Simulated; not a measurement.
Nd³⁸⁺ (Z = 60, 22 electrons); electrons: [Ar] 3d3 4f1 (high spin). Method: scalar-relativistic Kohn-Sham, PBEsol, spin-polarised, spherical densities, point nucleus; computed with the in-house radial solver.

Wanted: the screened charge −r V(r) of the Kohn-Sham potential of spin up.

Close to the nucleus it reaches 59.8, near the nuclear charge 60. It falls through 49, midway between the nuclear and the ionic charge, at r = 0.065 bohr, and stands at 38.03 at the end of the plot (r = 1.5 bohr); the net charge is +38. The exact potential would level off one unit above the net charge.

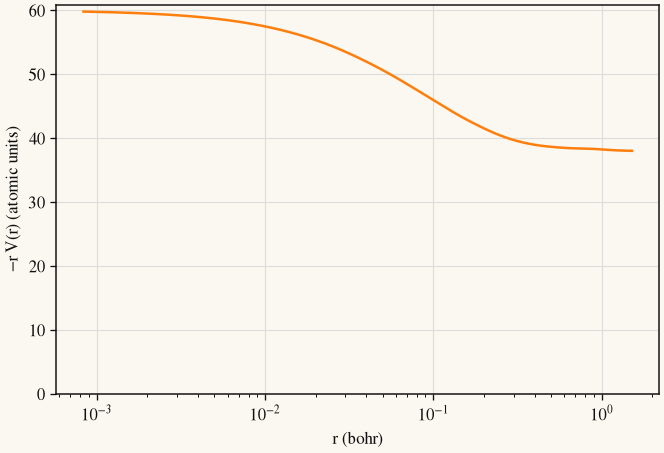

The run behind this took 0.16 s of wall time on one thread of AMD EPYC 7R43. The host was shared with other jobs.
